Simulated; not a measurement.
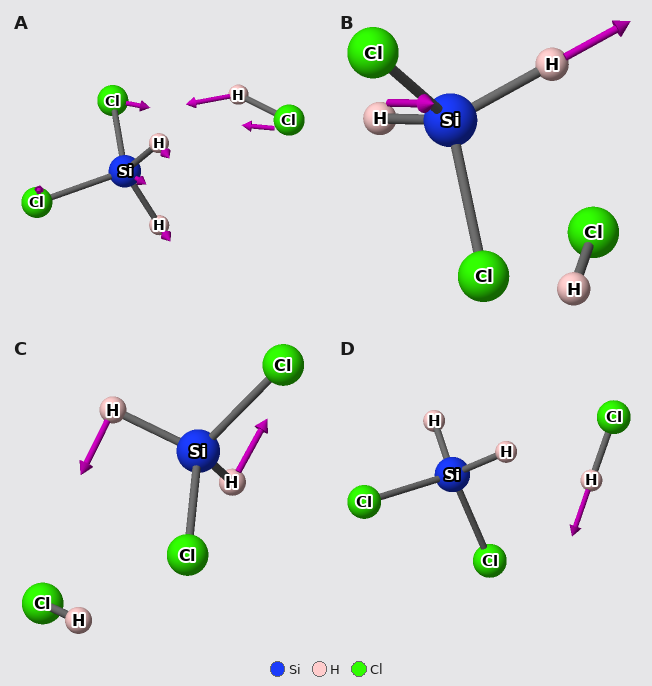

4 normal modes of one molecule or complex, as arrows. Harmonic vibrations computed with RKS PBE0-D4/def2-TZVP at a stationary point of the same level.

### Match the panels to the wavenumbers 72 cm⁻¹, 705 cm⁻¹, 2298 cm⁻¹, 2938 cm⁻¹.

A: 72 cm⁻¹
B: 2298 cm⁻¹, out-of-phase stretching of 2 Si–H bonds
C: 705 cm⁻¹, Cl–Si–H bending
D: 2938 cm⁻¹, Cl–H stretching

Time and hardware: the PBE0-D4/def2-TZVP vibrational analysis behind this (7 atoms in its input) took 72 s of wall time on 4 threads (processor not recorded). The program was a development build.
